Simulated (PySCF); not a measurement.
# C2N2Sm (Sm(CN)2): the cost of one run

Program: PySCF 2.14.0. Level of theory: TPSS, Sm lcecp-0-SVP with ECP52, C def2-SVP, N def2-SVP; scalar-relativistic core potentials, no spin–orbit coupling. These are calculated values, not measurements.

5 further runs of the same task are left out: 2 for a known fault of the program, 2 that didn't finish, 1 set aside as unsound or not needed.

## 1. The starting structure

5 atoms, charge 0, spin multiplicity 1.

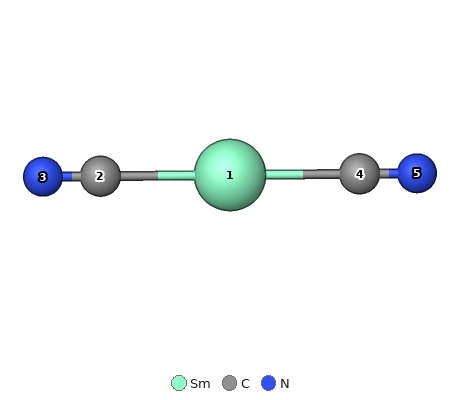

Start geometry, drawn with samarium green, carbon grey, nitrogen blue; atoms are numbered from 1 in the order of the file.

Coordinates:

```xyz
5
C2N2Sm
Sm    0.00000    0.00000    0.00000
C     0.00000    0.00000    2.63860
N     0.00000    0.00000    3.80860
C     0.00000    0.00000   -2.63860
N     0.00000    0.00000   -3.80860
```

Formal oxidation states: Sm +2. Each metal's 6 4f electrons lie in its core potential, so multiplicities, spins and levels count the valence alone.

## 2. SCF at the start, singlet

File run.py (the lines that set the calculation):

```python
mol = gto.M(atom='''
Sm     0.00000     0.00000     0.00000
C      0.00000     0.00000     2.63860
N      0.00000     0.00000     3.80860
C      0.00000     0.00000    -2.63860
N      0.00000     0.00000    -3.80860''',
    basis={'Sm': 'lcecp-0-SVP', 'C': 'def2-SVP', 'N': 'def2-SVP'},
    ecp={'Sm': 'lcecp-0-SVP'},
    charge=0, spin=0)
mf = dft.RKS(mol, xc='TPSS')
mf.grids.atom_grid = (50, 194)  # f atoms: unpruned, at least (60, 302)
mf = mf.density_fit()  # fitting sets: Sm AutoAux, C def2-universal-JKFIT, N def2-universal-JKFIT
mf.conv_tol = 1e-08; mf.max_cycle = 55
mf.kernel(dm0)  # dm0: free metal ions and neutral atoms
```

On the command line:

```sh
OMP_NUM_THREADS=2 python run.py
```

What time and memory should one allow on 2 threads of Arm Neoverse V1, shared host?

About 6.7 s, with a peak of 0.45 GiB.
